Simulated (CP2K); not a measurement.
# NEXAFS of formylcyclopropane from linear-response TDDFT, part 2 of 3

Wanted: line positions and strengths at the C K edge of formylcyclopropane.

CP2K 2026.2; core excitations of formylcyclopropane by linear-response TDDFT with core-valence separation.

So far. Step 2 (Geometry): The optimisation converged. Bond lengths (Å): O1–C2 1.228, C2–C3 1.480, C3–C4 1.532, C3–C5 1.534, C4–C5 1.488, C–H 1.088 to 1.118.

## 4. GW2X correction, C K edge

Level of this step: core excitations by linear-response TDDFT with core-valence separation, all-electron GAPW, PBEh(45%), GW2X correction of the core level (CP2K).

Changed: GW2X switched on. The orbitals of the earlier run with this functional and basis are copied in, so most of the SCF is skipped.

Input file run.inp:

```
&GLOBAL
  PROJECT mol
  RUN_TYPE ENERGY
  PRINT_LEVEL LOW
  PREFERRED_DIAG_LIBRARY SCALAPACK
&END GLOBAL
&FORCE_EVAL
  &DFT
    BASIS_SET_FILE_NAME EMSL_BASIS_SETS
    POTENTIAL_FILE_NAME POTENTIAL
    AUTO_BASIS RI_XAS MEDIUM
    CHARGE 0
    &MGRID
      CUTOFF 300
      REL_CUTOFF 50
      NGRIDS 5
    &END MGRID
    &QS
      METHOD GAPW
    &END QS
    &POISSON
      PERIODIC NONE
      PSOLVER WAVELET
    &END POISSON
    &SCF
      SCF_GUESS RESTART
      EPS_SCF 1.0E-07
      MAX_SCF 60
    &END SCF
    &XC
      &XC_FUNCTIONAL
        &HYB_GGA_XC_PBEH
          _BETA 0.45
        &END HYB_GGA_XC_PBEH
      &END XC_FUNCTIONAL
      &HF
        FRACTION 0.45
        &MEMORY
          MAX_MEMORY 4800
        &END MEMORY
      &END HF
    &END XC
    &XAS_TDP
      &DONOR_STATES
        DEFINE_EXCITED BY_INDEX
        ATOM_LIST 2 3 4
        STATE_TYPES 1s 1s 1s
        N_SEARCH 5
        LOCALIZE
      &END DONOR_STATES
      TAMM_DANCOFF T
      N_EXCITED 30
      GRID C 150 200
      &KERNEL
        RI_REGION 3
        &XC_FUNCTIONAL
          &HYB_GGA_XC_PBEH
            _BETA 0.45
          &END HYB_GGA_XC_PBEH
        &END XC_FUNCTIONAL
        &EXACT_EXCHANGE
          FRACTION 0.45
        &END EXACT_EXCHANGE
      &END KERNEL
      &GW2X
      &END GW2X
    &END XAS_TDP
    &LOCALIZE
    &END LOCALIZE
  &END DFT
  &SUBSYS
    &CELL
      ABC 12 12 12
      PERIODIC NONE
    &END CELL
    &TOPOLOGY
      &CENTER_COORDINATES
      &END CENTER_COORDINATES
    &END TOPOLOGY
    &COORD
      O     2.009371   -0.769677   -0.382265
      C     1.546186    0.225403    0.168263
      C     0.101757    0.514961    0.309217
      C    -0.853303   -0.674739    0.445296
      C    -0.831007    0.088487   -0.831461
      H     2.231139    0.989937    0.610023
      H    -0.149908    1.429196    0.845171
      H    -1.694473   -0.546466    1.124015
      H    -0.369170   -1.649843    0.455945
      H    -1.654925    0.762779   -1.058490
      H    -0.335668   -0.370040   -1.685714
    &END COORD
    &KIND O
      BASIS_SET aug-cc-pVDZ
      POTENTIAL ALL
    &END KIND
    &KIND C
      BASIS_SET aug-cc-pVDZ
      POTENTIAL ALL
    &END KIND
    &KIND H
      BASIS_SET aug-cc-pVDZ
      POTENTIAL ALL
    &END KIND
  &END SUBSYS
&END FORCE_EVAL
```

Command:

```
OMP_NUM_THREADS=2 cp2k.psmp -i run.inp -o run.out
```

Numbers of over 12 decimals in the logs are rounded to 6 here.

Output:

```text
 [... SCF ...]
 Total energy:                                              -230.999703
 [...]
  # Start of calculations for donor state of type 1s for atom   3 of kind C
    The following localized MO(s) have been associated with the donor state(s)
    based on the overlap with the components of a minimal STO basis:
                                             Spin   MO index     overlap(sum)
                                                1          3          0.98955
    The next best overlap for spin 1 is 0.00000 for MO with index    1
    Mulliken population analysis retricted to the associated MO(s) yields:
                                                  Spin  MO index     charge
                                                     1         3      0.989
    - GW2X correction for donor MO with spin  1 and MO index    3:
                             iteration                convergence (eV)
                                     1                       11.774631
                                     2                        1.620487
                                     3                        0.014139
                                     4                        0.000001
      Final GW2X shift for this donor MO (eV):   5.681351
    Calculations done:
    First singlet XAS excitation energy (eV):                288.493690
    Ionization potentials for XPS (GW2X):                    292.266325
  # Start of calculations for donor state of type 1s for atom   4 of kind C
    The following localized MO(s) have been associated with the donor state(s)
    based on the overlap with the components of a minimal STO basis:
                                             Spin   MO index     overlap(sum)
                                                1          5          0.99158
    The next best overlap for spin 1 is 0.00000 for MO with index    1
    Mulliken population analysis retricted to the associated MO(s) yields:
                                                  Spin  MO index     charge
                                                     1         5      0.991
    - GW2X correction for donor MO with spin  1 and MO index    5:
                             iteration                convergence (eV)
[...]
Final GW2X shift for this donor MO (eV):   5.906267
    Calculations done:
    First singlet XAS excitation energy (eV):                288.988878
    Ionization potentials for XPS (GW2X):                    292.360891
  # Computing the RI 3-center Exchange integrals for batch    2(/   2) of 1 atoms of kind: C
  # Start of calculations for donor state of type 1s for atom   2 of kind C
    The following localized MO(s) have been associated with the donor state(s)
    based on the overlap with the components of a minimal STO basis:
                                             Spin   MO index     overlap(sum)
                                                1          2          0.99351
    The next best overlap for spin 1 is 0.00000 for MO with index    1
    Mulliken population analysis retricted to the associated MO(s) yields:
                                                  Spin  MO index     charge
                                                     1         2      0.993
    - GW2X correction for donor MO with spin  1 and MO index    2:
                             iteration                convergence (eV)
[...]
2                        1.294365
                                     3                        0.008500
      Final GW2X shift for this donor MO (eV):   6.788555
    Calculations done:
    First singlet XAS excitation energy (eV):                288.428608
    Ionization potentials for XPS (GW2X):                    295.300646
  !===========================================================================!
  !     End of TDDFPT driven X-rays absorption spectroscopy calculations      !
  !===========================================================================!
 ENERGY| Total FORCE_EVAL ( QS ) energy [hartree]           -229.802102
```

Wall time 30 s (2 threads of Arm Neoverse V1, shared host); peak memory 1.6 GiB; 52 s of CPU time.

The closing ENERGY line (-229.802 Ha) differs from the SCF total energy (-231.000 Ha); it is printed after the GW2X step and isn't used here.

Against PBEh(45%) in aug-cc-pVDZ, the leading lines move by +6.79 eV (C2, to 288.43), +5.68 eV (C3, to 289.98) and +5.91 eV (C4, to 288.99).

```
atom  GW2X shift (eV)  core ionisation energy (eV)  leading line (eV)  term value (eV)
  C2             6.79                       295.30             288.43             6.87
  C3             5.68                       292.27             289.98             2.29
  C4             5.91                       292.36             288.99             3.37
```

## 5. Another functional, C K edge

Changed: functional from PBEh(45%) to PBE.

Input file run.inp:

```
&GLOBAL
  PROJECT mol
  RUN_TYPE ENERGY
  PRINT_LEVEL LOW
  PREFERRED_DIAG_LIBRARY SCALAPACK
&END GLOBAL
&FORCE_EVAL
  &DFT
    BASIS_SET_FILE_NAME EMSL_BASIS_SETS
    POTENTIAL_FILE_NAME POTENTIAL
    AUTO_BASIS RI_XAS MEDIUM
    CHARGE 0
    &MGRID
      CUTOFF 300
      REL_CUTOFF 50
      NGRIDS 5
    &END MGRID
    &QS
      METHOD GAPW
    &END QS
    &POISSON
      PERIODIC NONE
      PSOLVER WAVELET
    &END POISSON
    &SCF
      SCF_GUESS ATOMIC
      EPS_SCF 1.0E-07
      MAX_SCF 60
    &END SCF
    &XC
      &XC_FUNCTIONAL
        &PBE
        &END PBE
      &END XC_FUNCTIONAL
    &END XC
    &XAS_TDP
      &DONOR_STATES
        DEFINE_EXCITED BY_INDEX
        ATOM_LIST 2 3 4
        STATE_TYPES 1s 1s 1s
        N_SEARCH 5
        LOCALIZE
      &END DONOR_STATES
      TAMM_DANCOFF T
      N_EXCITED 30
      GRID C 150 200
      &KERNEL
        RI_REGION 3
        &XC_FUNCTIONAL
          &PBE
          &END PBE
        &END XC_FUNCTIONAL
      &END KERNEL
    &END XAS_TDP
    &LOCALIZE
    &END LOCALIZE
  &END DFT
  &SUBSYS
    &CELL
      ABC 12 12 12
      PERIODIC NONE
    &END CELL
    &TOPOLOGY
      &CENTER_COORDINATES
      &END CENTER_COORDINATES
    &END TOPOLOGY
    &COORD
      O     2.009371   -0.769677   -0.382265
      C     1.546186    0.225403    0.168263
      C     0.101757    0.514961    0.309217
      C    -0.853303   -0.674739    0.445296
      C    -0.831007    0.088487   -0.831461
      H     2.231139    0.989937    0.610023
      H    -0.149908    1.429196    0.845171
      H    -1.694473   -0.546466    1.124015
      H    -0.369170   -1.649843    0.455945
      H    -1.654925    0.762779   -1.058490
      H    -0.335668   -0.370040   -1.685714
    &END COORD
    &KIND O
      BASIS_SET aug-cc-pVDZ
      POTENTIAL ALL
    &END KIND
    &KIND C
      BASIS_SET aug-cc-pVDZ
      POTENTIAL ALL
    &END KIND
    &KIND H
      BASIS_SET aug-cc-pVDZ
      POTENTIAL ALL
    &END KIND
  &END SUBSYS
&END FORCE_EVAL
```

Output:

```text
 [... SCF ...]
 Total energy:                                              -230.962129
 [...]
  # Start of calculations for donor state of type 1s for atom   3 of kind C
    The following localized MO(s) have been associated with the donor state(s)
    based on the overlap with the components of a minimal STO basis:
                                             Spin   MO index     overlap(sum)
                                                1          3          0.98469
[...]
Mulliken population analysis retricted to the associated MO(s) yields:
                                                  Spin  MO index     charge
                                                     1         2      0.991
    Calculations done:
    First singlet XAS excitation energy (eV):                269.810392
  !===========================================================================!
  !     End of TDDFPT driven X-rays absorption spectroscopy calculations      !
  !===========================================================================!
 ENERGY| Total FORCE_EVAL ( QS ) energy [hartree]           -230.962129
```

It took 45 s on 2 threads; peak memory 1 GiB; 75 s of CPU time.

Against PBEh(45%) in aug-cc-pVDZ, the leading lines move by -11.83 eV (C2, to 269.81), -14.76 eV (C3, to 269.54) and -15.18 eV (C4, to 267.90); the strength of C2's goes from 0.0679 to 0.0366. The next line of C2 over the strength cut lies 1.94 eV higher, against 4.79.

## 6. Another basis, C K edge

Changed: basis from aug-cc-pVDZ to 6-311G**.

Input file run.inp:

```
&GLOBAL
  PROJECT mol
  RUN_TYPE ENERGY
  PRINT_LEVEL LOW
  PREFERRED_DIAG_LIBRARY SCALAPACK
&END GLOBAL
&FORCE_EVAL
  &DFT
    BASIS_SET_FILE_NAME EMSL_BASIS_SETS
    POTENTIAL_FILE_NAME POTENTIAL
    AUTO_BASIS RI_XAS MEDIUM
    CHARGE 0
    &MGRID
      CUTOFF 300
      REL_CUTOFF 50
      NGRIDS 5
    &END MGRID
    &QS
      METHOD GAPW
    &END QS
    &POISSON
      PERIODIC NONE
      PSOLVER WAVELET
    &END POISSON
    &SCF
      SCF_GUESS ATOMIC
      EPS_SCF 1.0E-07
      MAX_SCF 60
    &END SCF
    &XC
      &XC_FUNCTIONAL
        &HYB_GGA_XC_PBEH
          _BETA 0.45
        &END HYB_GGA_XC_PBEH
      &END XC_FUNCTIONAL
      &HF
        FRACTION 0.45
        &MEMORY
          MAX_MEMORY 4800
        &END MEMORY
      &END HF
    &END XC
    &XAS_TDP
      &DONOR_STATES
        DEFINE_EXCITED BY_INDEX
        ATOM_LIST 2 3 4
        STATE_TYPES 1s 1s 1s
        N_SEARCH 5
        LOCALIZE
      &END DONOR_STATES
      TAMM_DANCOFF T
      N_EXCITED 30
      GRID C 150 200
      &KERNEL
        RI_REGION 3
        &XC_FUNCTIONAL
          &HYB_GGA_XC_PBEH
            _BETA 0.45
          &END HYB_GGA_XC_PBEH
        &END XC_FUNCTIONAL
        &EXACT_EXCHANGE
          FRACTION 0.45
        &END EXACT_EXCHANGE
      &END KERNEL
    &END XAS_TDP
    &LOCALIZE
    &END LOCALIZE
  &END DFT
  &SUBSYS
    &CELL
      ABC 12 12 12
      PERIODIC NONE
    &END CELL
    &TOPOLOGY
      &CENTER_COORDINATES
      &END CENTER_COORDINATES
    &END TOPOLOGY
    &COORD
      O     2.009371   -0.769677   -0.382265
      C     1.546186    0.225403    0.168263
      C     0.101757    0.514961    0.309217
      C    -0.853303   -0.674739    0.445296
      C    -0.831007    0.088487   -0.831461
      H     2.231139    0.989937    0.610023
      H    -0.149908    1.429196    0.845171
      H    -1.694473   -0.546466    1.124015
      H    -0.369170   -1.649843    0.455945
      H    -1.654925    0.762779   -1.058490
      H    -0.335668   -0.370040   -1.685714
    &END COORD
    &KIND O
      BASIS_SET 6-311G**
      POTENTIAL ALL
    &END KIND
    &KIND C
      BASIS_SET 6-311G**
      POTENTIAL ALL
    &END KIND
    &KIND H
      BASIS_SET 6-311G**
      POTENTIAL ALL
    &END KIND
  &END SUBSYS
&END FORCE_EVAL
```

Output:

```text
 [... SCF ...]
 Total energy:                                              -231.024918
 [...]
  # Start of calculations for donor state of type 1s for atom   3 of kind C
    The following localized MO(s) have been associated with the donor state(s)
    based on the overlap with the components of a minimal STO basis:
                                             Spin   MO index     overlap(sum)
                                                1          3          0.99879
[...]
Mulliken population analysis retricted to the associated MO(s) yields:
                                                  Spin  MO index     charge
                                                     1         2      1.001
    Calculations done:
    First singlet XAS excitation energy (eV):                281.381527
  !===========================================================================!
  !     End of TDDFPT driven X-rays absorption spectroscopy calculations      !
  !===========================================================================!
 ENERGY| Total FORCE_EVAL ( QS ) energy [hartree]           -231.024918
```

Wall time 44 s (2 threads); peak memory 1.2 GiB.

Against PBEh(45%) in aug-cc-pVDZ, the leading lines move by -0.26 eV (C2, to 281.38), +0.25 eV (C3, to 284.55) and -0.15 eV (C4, to 282.93). The next line of C2 over the strength cut lies 5.33 eV higher, against 4.79.

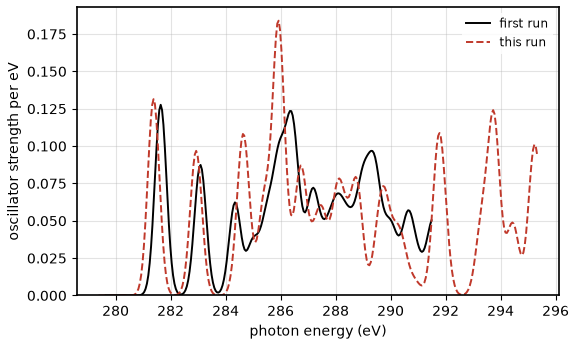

This run beside the first.

(Part 2 of 3 ends here.)

[Banner, clock and machine lines of the logs are left out without a mark of their own.]

[Logs are printed without paths, hosts, clocks, repeated set-up lines and the standing remarks that a program may print on its own settings, such as how far it seeks lower states.]

[Hosts, paths, dates, database ids (printed as entryN), source tags and the programs' standing remarks are cut or masked in the printed files.]
